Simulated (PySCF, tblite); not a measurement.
# C3H11GaGe2: geometry, infrared bands and NMR shifts

What infrared bands and NMR shifts should C3H11GaGe2 (`[GaH2][CH2][GeH2]/[CH]=[CH]/[GeH3]`) show?

Programs: tblite 0.8.0 and PySCF 2.14.0, with density-fitted response routines of our own. Each step states its level of theory. These are calculated values for one molecule in the gas phase, unless marked as measured. Atoms count from 0, in the outputs and in this text.

**1. Starting geometry**

17 atoms, charge 0, multiplicity 1; geometry from: force field or distance geometry start.

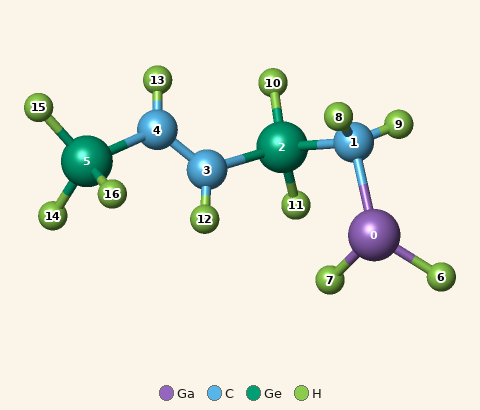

The starting geometry (gallium purple, carbon blue, germanium teal, hydrogen green), atoms numbered.

**2. Optimising the geometry with GFN2-xTB**

The job: settings as JSON, then the geometry in Å.

```
{"job": {"kind": "relax", "xc": "GFN2-xTB", "basis": "xTB"}, "charge": 0, "multiplicity": 1}
Ga     2.797300     0.932300     1.018500
C      2.108900     0.578400    -0.920500
Ge     0.921300    -0.982100    -0.925100
C     -0.640500    -0.400800     0.040800
C     -1.829700    -0.217200    -0.518800
Ge    -3.262000     0.353400     0.613500
H      4.328700     0.882800     1.573900
H      2.270200    -0.408800     1.781000
H      1.552700     1.508500    -1.131600
H      2.995700     0.437400    -1.535700
H      0.585600    -1.464000    -2.359200
H      1.594000    -2.124100    -0.096300
H     -0.542500    -0.235800     1.127400
H     -1.972500    -0.375800    -1.597100
H     -3.576700    -0.806400     1.581900
H     -4.509300     0.767300    -0.176200
H     -2.828400     1.567000     1.513600
```

Run with:

```sh
$ OMP_NUM_THREADS=1 python probes_run.py task.json out
```

One launch serves the whole session: the jobs run in the order shown.

Log:

```text
step      E/eV     max force
  0    -460.86345    1.903
  1    -461.01021    1.723
  2    -461.30526    1.003
  3    -461.39158    1.029
  4    -461.52835    0.637
  5    -461.57156    0.772
  6    -461.60258    0.341
  7    -461.62118    0.316
  8    -461.63833    0.283
  9    -461.64785    0.269
 10    -461.65632    0.251
 11    -461.66640    0.308
 12    -461.67718    0.293
 13    -461.68627    0.214
 14    -461.69154    0.158
 15    -461.69436    0.138
 16    -461.69691    0.139
 17    -461.69928    0.133
 18    -461.70148    0.155
 19    -461.70376    0.142
 20    -461.70630    0.153
 21    -461.70920    0.162
 22    -461.71228    0.168
 23    -461.71510    0.158
 24    -461.71750    0.112
 25    -461.71965    0.125
 26    -461.72172    0.118
 27    -461.72404    0.148
 28    -461.72671    0.163
 29    -461.72932    0.150
 30    -461.73132    0.147
 31    -461.73276    0.121
 32    -461.73418    0.104
 33    -461.73594    0.105
 34    -461.73780    0.126
 35    -461.73927    0.119
 36    -461.74020    0.071
 37    -461.74092    0.064
 38    -461.74180    0.088
 39    -461.74289    0.128
 40    -461.74395    0.125
 41    -461.74477    0.088
 42    -461.74548    0.067
 43    -461.74621    0.090
 44    -461.74702    0.109
 45    -461.74773    0.092
 46    -461.74823    0.057
 47    -461.74864    0.052
 48    -461.74911    0.067
 49    -461.74967    0.075
 50    -461.75018    0.055
 51    -461.75053    0.040
 52    -461.75081    0.050
 53    -461.75115    0.054
 54    -461.75154    0.058
 55    -461.75191    0.052
 56    -461.75218    0.046
 57    -461.75237    0.033
 58    -461.75256    0.041
 59    -461.75278    0.041
 60    -461.75303    0.053
 61    -461.75332    0.063
 62    -461.75371    0.074
 63    -461.75426    0.105
 64    -461.75504    0.123
 65    -461.75610    0.114
 66    -461.75736    0.113
 67    -461.75862    0.113
 68    -461.75977    0.098
 69    -461.76084    0.108
 70    -461.76192    0.097
 71    -461.76322    0.126
 72    -461.76447    0.172
 73    -461.76609    0.138
 74    -461.76739    0.100
 75    -461.76867    0.060
 76    -461.76911    0.079
 77    -461.77017    0.080
 78    -461.77078    0.069
 79    -461.77118    0.045
 80    -461.77157    0.061
 81    -461.77194    0.057
 82    -461.77276    0.069
 83    -461.77318    0.061
 84    -461.77365    0.038
 85    -461.77387    0.037
 86    -461.77408    0.044
 87    -461.77432    0.050
 88    -461.77458    0.034
 89    -461.77479    0.038
 90    -461.77502    0.038
 91    -461.77530    0.050
 92    -461.77564    0.054
 93    -461.77597    0.040
 94    -461.77621    0.036
 95    -461.77640    0.032
 96    -461.77659    0.035
 97    -461.77686    0.034
 98    -461.77713    0.042
 99    -461.77741    0.037
100    -461.77766    0.035
101    -461.77785    0.028
102    -461.77803    0.034
103    -461.77825    0.040
104    -461.77848    0.030
105    -461.77865    0.024
106    -461.77876    0.025
107    -461.77888    0.033
108    -461.77907    0.043
109    -461.77933    0.042
110    -461.77958    0.043
111    -461.77975    0.034
112    -461.77987    0.026
113    -461.78001    0.040
114    -461.78027    0.056
115    -461.78068    0.063
116    -461.78110    0.054
117    -461.78139    0.046
118    -461.78159    0.032
119    -461.78172    0.031
120    -461.78200    0.035
121    -461.78226    0.036
122    -461.78263    0.040
123    -461.78287    0.033
124    -461.78302    0.027
125    -461.78314    0.031
126    -461.78333    0.037
127    -461.78369    0.054
128    -461.78430    0.062
129    -461.78496    0.047
130    -461.78543    0.040
131    -461.78563    0.023
132    -461.78576    0.037
133    -461.78594    0.031
134    -461.78628    0.034
135    -461.78663    0.043
136    -461.78693    0.049
137    -461.78736    0.053
138    -461.78798    0.050
139    -461.78878    0.075
140    -461.78947    0.072
141    -461.79023    0.053
142    -461.79070    0.070
143    -461.79119    0.049
144    -461.79194    0.065
145    -461.79252    0.055
146    -461.79302    0.050
147    -461.79354    0.056
148    -461.79422    0.085
149    -461.79479    0.121
150    -461.79590    0.104
151    -461.79674    0.071
152    -461.79746    0.047
153    -461.79772    0.053
154    -461.79829    0.053
155    -461.79918    0.068
156    -461.80010    0.061
157    -461.80060    0.063
158    -461.80117    0.079
159    -461.80182    0.056
160    -461.80229    0.047
161    -461.80278    0.042
162    -461.80350    0.051
163    -461.80425    0.064
164    -461.80529    0.086
165    -461.80664    0.073
166    -461.80626    0.195
167    -461.80963    0.083
168    -461.81119    0.075
169    -461.81306    0.097
170    -461.81507    0.102
171    -461.81699    0.093
172    -461.82271    0.109
173    -461.82482    0.096
174    -461.82623    0.081
175    -461.82746    0.068
176    -461.82821    0.086
177    -461.82892    0.087
178    -461.82984    0.102
179    -461.83101    0.073
180    -461.83218    0.051
181    -461.83295    0.057
182    -461.83368    0.061
183    -461.83437    0.057
184    -461.83520    0.066
185    -461.83597    0.070
186    -461.83648    0.074
187    -461.83706    0.072
188    -461.83757    0.053
189    -461.83828    0.052
190    -461.83866    0.059
191    -461.83900    0.050
192    -461.83925    0.043
193    -461.83944    0.037
194    -461.83956    0.024
195    -461.83968    0.020
196    -461.83981    0.021
197    -461.83994    0.026
198    -461.84013    0.039
199    -461.84034    0.041
200    -461.84055    0.034
201    -461.84074    0.027
202    -461.84092    0.029
203    -461.84114    0.037
204    -461.84141    0.034
205    -461.84169    0.035
206    -461.84195    0.038
207    -461.84221    0.040
208    -461.84250    0.043
209    -461.84286    0.032
210    -461.84316    0.036
211    -461.84352    0.043
212    -461.84390    0.047
213    -461.84433    0.055
214    -461.84481    0.055
215    -461.84531    0.051
216    -461.84574    0.036
217    -461.84602    0.029
218    -461.84615    0.026
219    -461.84620    0.027
220    -461.84626    0.015
221    -461.84629    0.015
222    -461.84632    0.014
223    -461.84635    0.014
224    -461.84639    0.017
225    -461.84645    0.019
226    -461.84652    0.018
227    -461.84659    0.021
228    -461.84666    0.022
229    -461.84674    0.020
230    -461.84683    0.026
231    -461.84691    0.021
232    -461.84697    0.018
233    -461.84703    0.015
234    -461.84711    0.021
235    -461.84721    0.031
236    -461.84734    0.036
237    -461.84750    0.032
238    -461.84767    0.033
239    -461.84783    0.050
240    -461.84802    0.029
241    -461.84819    0.032
242    -461.84829    0.022
243    -461.84837    0.017
244    -461.84847    0.034
245    -461.84852    0.030
246    -461.84858    0.021
247    -461.84864    0.009
```

Along the way: (not every step is listed)

```tsv
step	energy from step 0 (eV)	largest force (eV/Å)
0	0.0000	1.9034
1	-0.1468	1.7232
2	-0.4418	1.0033
3	-0.5281	1.0285
4	-0.6649	0.6370
5	-0.7081	0.7725
6	-0.7391	0.3409
7	-0.7577	0.3157
8	-0.7749	0.2829
31	-0.8693	0.1206
54	-0.8881	0.0580
77	-0.9067	0.0801
100	-0.9142	0.0349
123	-0.9194	0.0329
146	-0.9296	0.0496
169	-0.9496	0.0970
192	-0.9758	0.0426
215	-0.9819	0.0510
238	-0.9842	0.0330
242	-0.9848	0.0222
243	-0.9849	0.0165
244	-0.9850	0.0341
245	-0.9851	0.0296
246	-0.9851	0.0207
247	-0.9852	0.0087
```

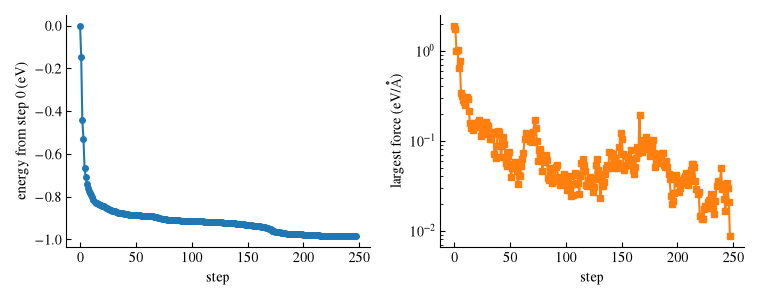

Energy and force, step by step.

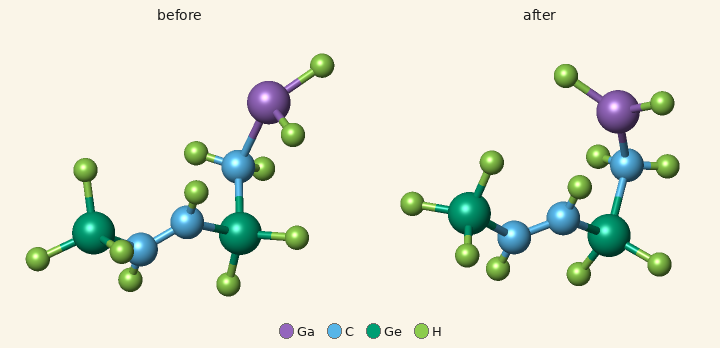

Before and after, at one scale.

Close pairs (by a distance rule), those that changed most:

```tsv
bond	before (Å)	after (Å)	change (Å)
Ge5–H16	1.572	1.492	-0.079
Ga0–C1	2.088	2.024	-0.064
Ga0–H6	1.630	1.575	-0.055
Ga0–H7	1.630	1.576	-0.054
Ge2–H11	1.563	1.509	-0.054
Ge5–H14	1.543	1.495	-0.048
Ge5–H15	1.533	1.494	-0.039
Ge2–H10	1.550	1.513	-0.036
```

The end geometry stands in the next job.

**3. Infrared spectrum with GFN2-xTB**

The job: settings as JSON, then the geometry in Å.

```
{"job": {"kind": "ir", "xc": "GFN2-xTB", "basis": "xTB"}, "charge": 0, "multiplicity": 1}
Ga     2.132937     0.821277     0.985544
C      2.491435     0.186084    -0.902111
Ge     1.000246    -1.072221    -1.246790
C     -0.436130    -0.538705    -0.036803
C     -1.682662    -0.221118    -0.359857
Ge    -3.006746     0.437771     0.905915
H      1.445783     2.201712     1.306778
H      2.498761    -0.030898     2.259674
H      2.441123     1.015985    -1.613698
H      3.451513    -0.317463    -1.037817
H      0.473871    -1.038176    -2.665136
H      1.407218    -2.496838    -0.961208
H     -0.126922    -0.424358     1.009234
H     -1.993636    -0.345201    -1.392138
H     -4.020939    -0.614861     1.220695
H     -3.746933     1.606103     0.341750
H     -2.335917     0.842935     2.176058
```

Log:

```text
mode    cm-1     km/mol
  1      -5.8      0.02
  2      45.2      0.96
  3      57.7      0.20
  4      87.7      0.34
  5     110.0      0.86
  6     125.7      0.48
  7     175.0      0.58
  8     179.4      0.17
  9     213.1      7.49
 10     310.7     36.77
 11     387.6      8.49
 12     420.5    187.76
 13     465.1      8.49
 14     467.5     39.24
 15     510.5     96.88
 16     563.7    181.92
 17     579.3    120.14
 18     621.7     87.17
 19     624.8    148.24
 20     650.3    315.42
 21     672.8     83.22
 22     697.8     21.43
 23     712.6    429.41
 24     766.7    465.02
 25     817.0    137.70
 26     844.3    102.60
 27     861.5    114.59
 28     919.7      9.30
 29     971.0     74.06
 30    1000.2     11.07
 31    1143.3     30.39
 32    1265.9      1.30
 33    1387.2      2.83
 34    1566.7    266.49
 35    1605.7    711.84
 36    1616.9      0.86
 37    1889.4    335.05
 38    1965.0    461.74
 39    1994.9    158.92
 40    2073.3    430.71
 41    2090.3    442.06
 42    2845.5    154.84
 43    2906.9     25.71
 44    2925.2     21.80
 45    2992.8     26.77
```

The strongest bands and the atoms that carry them (share of the mass-weighted mode):

```tsv
cm⁻¹	km/mol	atoms
650	315.4	H10 24 %, H11 17 %, C4 16 %
713	429.4	H7 38 %, H6 37 %
767	465.0	H16 34 %, H15 31 %, H14 28 %
1606	711.8	H6 51 %, H7 47 %
1889	335.1	H10 69 %, H11 30 %
1965	461.7	H11 69 %, H10 29 %
2073	430.7	H14 55 %, H15 39 %
2090	442.1	H16 66 %, H15 28 %
```

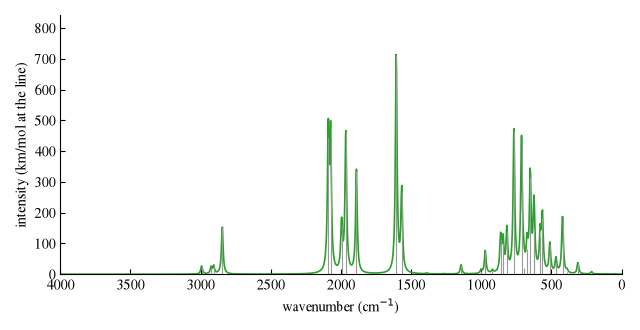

The infrared spectrum from these modes, unscaled. Lines are broadened to a width of 14 cm⁻¹ (Lorentzian).

**4. Nuclear shieldings: PBE0/pcSseg-1**

Same as in step 3 but for these lines:

```diff
@@ -1,2 +1,2 @@
-{"job": {"kind": "ir", "xc": "GFN2-xTB", "basis": "xTB"}, "charge": 0, "multiplicity": 1}
+{"job": {"kind": "nmr", "xc": "PBE0", "basis": "pcSseg-1"}, "charge": 0, "multiplicity": 1}
 Ga     2.132937     0.821277     0.985544
```

With the program's defaults for keys left out, this is: GIAO PBE0/pcSseg-1 NMR shielding, non-relativistic, gas phase.

Log:

```text
coarse grid: 64984 points
cycle   1  E = -6197.9777857320  dE = -1.607e+00  |g| = 1.542e+00  |ddm| = 3.973e+00
cycle   2  E = -6197.8790626234  dE =  9.872e-02  |g| = 1.653e+00  |ddm| = 1.500e+00
cycle   3  E = -6198.1442073343  dE = -2.651e-01  |g| = 1.586e-01  |ddm| = 9.910e-01
cycle   4  E = -6198.1477537942  dE = -3.546e-03  |g| = 6.477e-02  |ddm| = 1.552e-01
cycle   5  E = -6198.1485819743  dE = -8.282e-04  |g| = 7.841e-03  |ddm| = 5.507e-02
cycle   6  E = -6198.1485949893  dE = -1.301e-05  |g| = 3.471e-03  |ddm| = 9.399e-03
cycle   7  E = -6198.1485976927  dE = -2.703e-06  |g| = 6.471e-04  |ddm| = 3.502e-03
final grid: 132088 points
cycle   8  E = -6198.1485315782  dE =  1.079e-07  |g| = 1.048e-03  |ddm| = 2.509e-03
cycle   9  E = -6198.1485309410  dE =  6.372e-07  |g| = 1.890e-03  |ddm| = 2.421e-03
cycle  10  E = -6198.1485318567  dE = -9.157e-07  |g| = 1.123e-04  |ddm| = 1.534e-03
cycle  11  E = -6198.1485318593  dE = -2.618e-09  |g| = 1.646e-05  |ddm| = 1.094e-04
cycle  12  E = -6198.1485318593  dE = -5.730e-11  |g| = 4.820e-06  |ddm| = 1.821e-05
converged SCF energy = -6198.1485318593

GIAO shielding tensors (ppm)
atom      isotropic    diamagn.    paramagn.     s11        s22        s33       span
  0 Ga    1150.530    2637.800   -1487.270    914.936   1114.401   1422.253    507.317
  1 C      183.227     256.795     -73.569    153.146    190.667    205.866     52.720
  2 Ge    1458.412    2755.747   -1297.334   1340.765   1475.564   1558.907    218.143
  3 C       31.298     263.428    -232.130    -92.177     34.009    152.062    244.238
  4 C       32.787     257.440    -224.653    -89.853     24.244    163.971    253.824
  5 Ge    1561.090    2754.190   -1193.100   1442.242   1556.521   1684.505    242.263
  6 H       25.090      28.843      -3.754     18.912     22.558     33.799     14.886
  7 H       24.933      28.379      -3.446     19.327     21.675     33.796     14.469
  8 H       30.417      31.402      -0.985     25.623     27.620     38.009     12.386
  9 H       30.871      29.218       1.653     25.463     27.187     39.963     14.500
 10 H       27.201      30.112      -2.910     20.924     22.309     38.370     17.446
 11 H       27.017      29.837      -2.819     21.027     21.837     38.188     17.161
 12 H       25.318      36.121     -10.803     19.841     23.407     32.705     12.864
 13 H       24.541      33.284      -8.744     21.490     22.561     29.571      8.081
 14 H       27.804      28.169      -0.365     21.412     22.497     39.502     18.089
 15 H       27.832      28.480      -0.647     21.470     22.637     39.390     17.919
 16 H       28.125      29.009      -0.884     21.396     24.566     38.413     17.017
```

Run time: 46 s. Hardware: 1 thread of Arm Neoverse V2, shared host; peak memory 1.1 GiB.

Shifts follow as δ = σ(reference) − σ, with reference shieldings (ppm) from runs at the same level and on the same kind of geometry: 1H TMS 31.72, 13C TMS 186.9, 73Ge GeMe4 1331. The references are single molecules in the gas phase. Atoms listed in one row are averaged.

```tsv
atoms	environment	σ (ppm)	δ (ppm)
C3	alkene CH	31.3	155.6
C4	alkene CH	32.8	154.1
C1	sp3 CH2 bonded to Ga and Ge	183.2	3.7
H13	hydrogen on an alkene CH	24.54	7.18
H6, H7	hydrogen on a Ga bonded to C	25.01	6.71
H12	hydrogen on an alkene CH	25.32	6.40
H10, H11	hydrogen on a germanium bonded to 2 C	27.11	4.61
H14, H15, H16	hydrogen on a germanium bonded to C	27.92	3.80
H8, H9	hydrogen on an sp3 CH2 bonded to Ga and Ge	30.64	1.07
Ga0	Ga bonded to C, 2 H	1151	–
Ge2	germanium bonded to 2 C, 2 H	1458	-127
Ge5	germanium bonded to C, 3 H	1561	-230
```

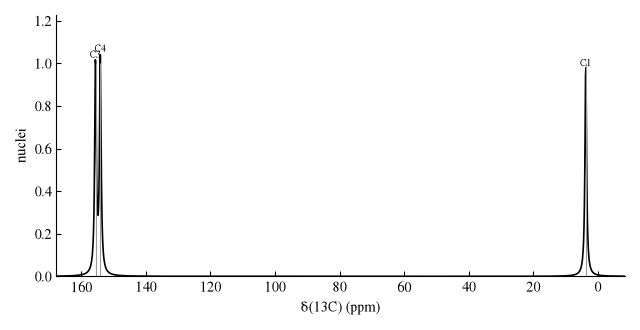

13C lines at the computed shifts, without couplings. Lines are broadened to a width of 0.61 ppm (Lorentzian).

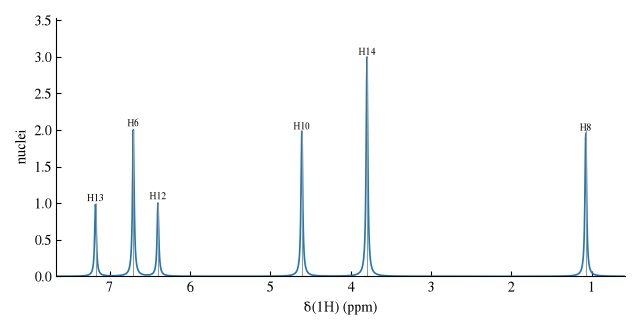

1H lines at the computed shifts, without couplings. Lines are broadened to a width of 0.02 ppm (Lorentzian).

The run also stored atomic charges by several schemes (e):

```tsv
atoms	Mulliken	IAO	Hirshfeld	ESP fit
Ga0	0.50	0.50	0.39	0.73
C1	-0.83	-0.78	-0.27	-0.73
Ge2	0.52	0.64	0.33	0.43
C3	-0.48	-0.37	-0.13	-0.36
C4	-0.38	-0.36	-0.12	-0.18
Ge5	0.33	0.49	0.31	0.30
```

IAO charges:

Ga0 0.50; C1 -0.78; Ge2 0.64; C3 -0.37; C4 -0.36; Ge5 0.49; H6 -0.14; H7 -0.14; H8 0.16; H9 0.16; H10 -0.09; H11 -0.09; H12 0.13; H13 0.15; H14 -0.09; H15 -0.09; H16 -0.09

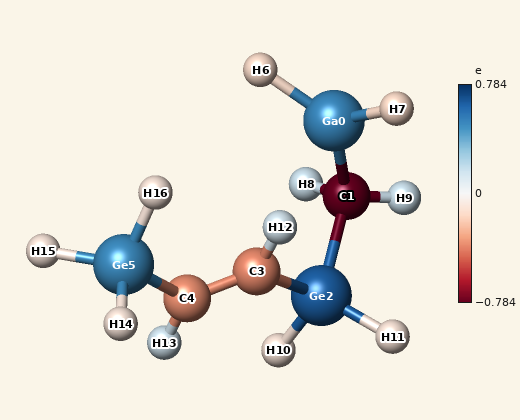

IAO charges, as colours on the atoms.

Mayer bond orders: Ga0–C1 0.82, C1–Ge2 0.96, Ge2–C3 0.84, C3–C4 1.86, C4–Ge5 0.88.

**5. What came out**

| quantity | value |
| --- | --- |
| strongest single infrared mode (GFN2-xTB) | 1606 cm⁻¹, 712 km/mol |
| zero-point energy (GFN2-xTB) | 64.5 kcal/mol |
| 13C shifts against TMS (PBE0/pcSseg-1) | 155.6, 154.1, 3.7 ppm |
| 1H shifts against TMS (PBE0/pcSseg-1, means over atoms taken as alike) | 7.18, 6.71, 6.40, 4.61, 3.80, 1.07 ppm |
| 73Ge shifts against GeMe4 (PBE0/pcSseg-1) | -127, -230 ppm |
| shieldings of Ga (PBE0/pcSseg-1) | Ga0 1150.5 ppm |

What this shows: Relaxing lowered the energy by 0.985 eV in 247 steps; the close pair that moved most is Ge5–H16, from 1.572 to 1.492 Å. The lowest mode is slightly imaginary (6i cm⁻¹), a soft motion within the noise of the Hessian, so the minimum is not strictly shown. The strongest single mode, at 1606 cm⁻¹, moves mainly H6 and H7. GFN2-xTB is a fitted tight-binding method: band positions and strengths are rough. Its intensities can rank the bands wrongly. At PBE0/pcSseg-1: The largest span, 507 ppm, is at Ga0, where the paramagnetic term is -1487 ppm. Spin-orbit coupling is left out, which matters for shieldings and couplings at and beside the heavy atoms.
